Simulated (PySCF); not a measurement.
| atom | x (Å) | y (Å) | z (Å) |
| --- | --- | --- | --- |
| At | 0.0000 | 0.0000 | -0.1327 |
| N | 0.0000 | 0.0000 | 1.9903 |

Core potentials replace the inner electrons of At.

The calculation used PBE0/def2-SVP, non-relativistic Hamiltonian with scalar-relativistic core potentials where named, at a bond length of 2.123 Å (PySCF 2.14.0).

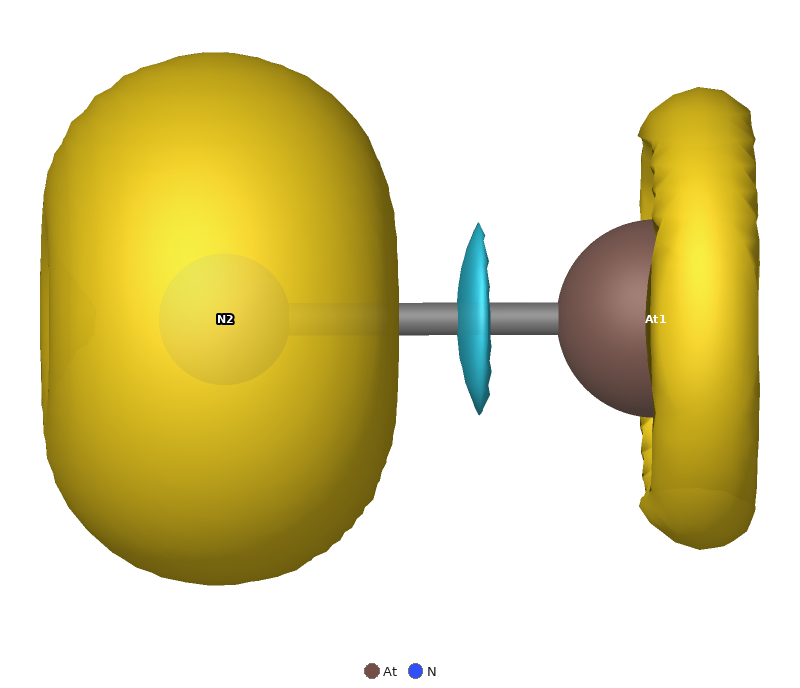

AtN (triplet). Isosurfaces of the spin density at +0.03 (yellow) and −0.03 e/Å³ (cyan), seen from one side.

Where is the unpaired spin?

Answer. The unpaired spin (2 electrons) lies mostly on N2 (about 1.8) and At1 (about 0.2), in electrons by Hirshfeld's partition.
